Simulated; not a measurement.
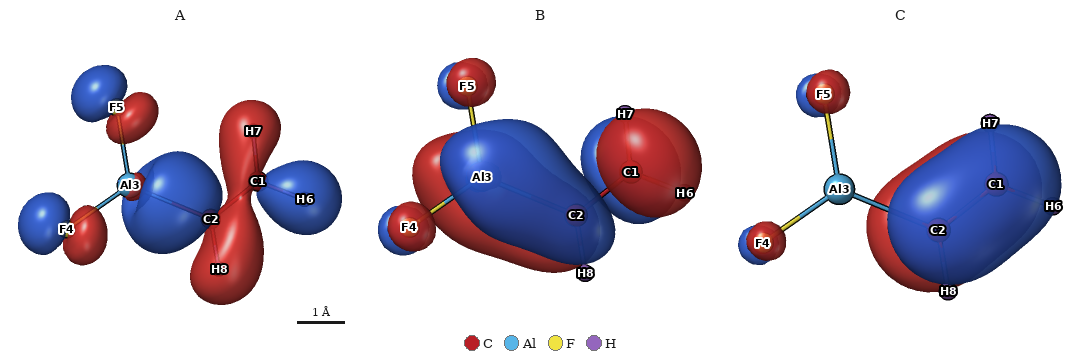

*C2H3AlF2 (SMILES C=[CH][Al]([F])[F]). Three frontier orbitals at ±0.1 Å⁻³ᐟ² (blue and red are the two phases), in no order.*

Theory: RKS PBE/6-31G.

```yaml
atoms:
  - { symbol: C, position_ang: [0.4413, -0.0466, 1.3850] }
  - { symbol: C, position_ang: [-0.2952, -0.5349, 0.3582] }
  - { symbol: Al, position_ang: [-1.3227, -2.1701, 0.5596] }
  - { symbol: F, position_ang: [-2.2932, -2.8547, -0.6781] }
  - { symbol: F, position_ang: [-1.3032, -3.0325, 2.0440] }
  - { symbol: H, position_ang: [1.0292, 0.8761, 1.2943] }
  - { symbol: H, position_ang: [0.4930, -0.5418, 2.3622] }
  - { symbol: H, position_ang: [-0.3068, 0.0067, -0.5967] }
```

**Which picture is the HOMO−1, the HOMO and the LUMO?**

A is the HOMO−1 (−7.77 eV). It lies mainly on C2 (about 30 %), Al3 (about 15 %), F4 (about 10 %), C1 (about 10 %), F5 (about 10 %) and H8 (about 10 %); it is symmetric in the molecular plane (an in-plane orbital: σ, lone-pair or in-plane π type). C is the HOMO (−7.35 eV). It lies mainly on C2 (about 45 %) and C1 (about 40 %); it changes sign across the molecular plane (π type); π-bonding across C1–C2. B is the LUMO (−2.33 eV). By Hirshfeld shares it lies mainly on Al3 (about 35 %), C1 (about 30 %) and C2 (about 20 %); it changes sign across the molecular plane (π type); π-bonding across C2–Al3; π-antibonding (a node) across C1–C2.

**What is the HOMO–LUMO gap?**

5.02 eV between the orbital energies.

Run time: the PBE/6-31G relaxation behind this (8 atoms in its input) needed 19 s on one thread of Arm Neoverse V1. Command: `dft run input.yaml --threads 1 --pin off --max-ram 2048MiB --backend cpu --events-out ev --progress --plain --runs-dir out`. The host was shared, and the program was a development build.
